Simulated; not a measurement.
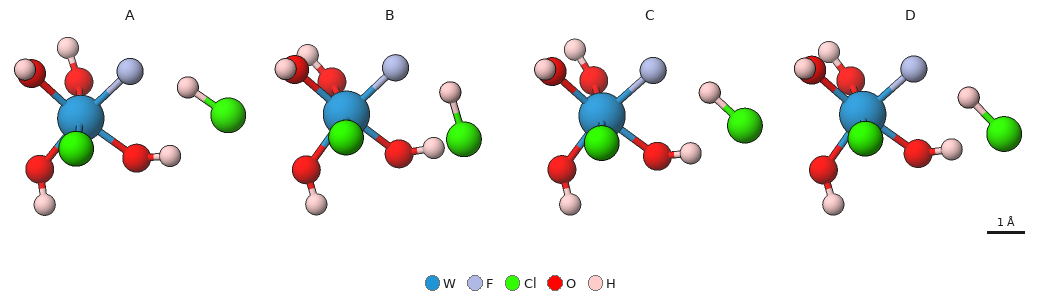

4 geometries from one relaxation of WH₅O₄Cl₂F, in shuffled order. A ball-and-stick model, seen from a free direction.

The run was meant to prepare an end point of a later path (reaction) calculation, from a guessed geometry; whether the relaxed structure still is that end point isn't judged here.

These are results of RKS PBE/def2-SVP, not measurements. Settings: no spin polarisation; force threshold 0.03 eV/Å; at most 50 steps.

Order the frames from highest to lowest energy.

Answer. B, D, C, A. They are steps 0, 3, 5, 11, at +51.4 kJ/mol, +18.3 kJ/mol, +4.66 kJ/mol relative to the last. After 11 geometry steps the energy has fallen by 51.4 kJ/mol. The largest force component goes from 1.4 to 0.023 eV/Å. The atom that moves furthest after the best rigid fit is a Cl atom (1.02 Å). Largest moves by element: Cl 1.02 Å, H 0.69 Å, O 0.43 Å, F 0.37 Å, W 0.19 Å. Among the contacts that change: F–W 1.882 → 1.976 Å, O–W 1.949 → 1.915 Å, O–W 1.901 → 1.881 Å, Cl–W 2.385 → 2.397 Å. Among the angles between lasting bonds that change: Cl–W–O 100.5° → 89.2°, O–W–O 175.8° → 167.3°, W–O–H 117.3° → 125.1°. The run took 43 s on 4 threads of Arm Neoverse V1 (shared host), peak memory 0.27 GiB.
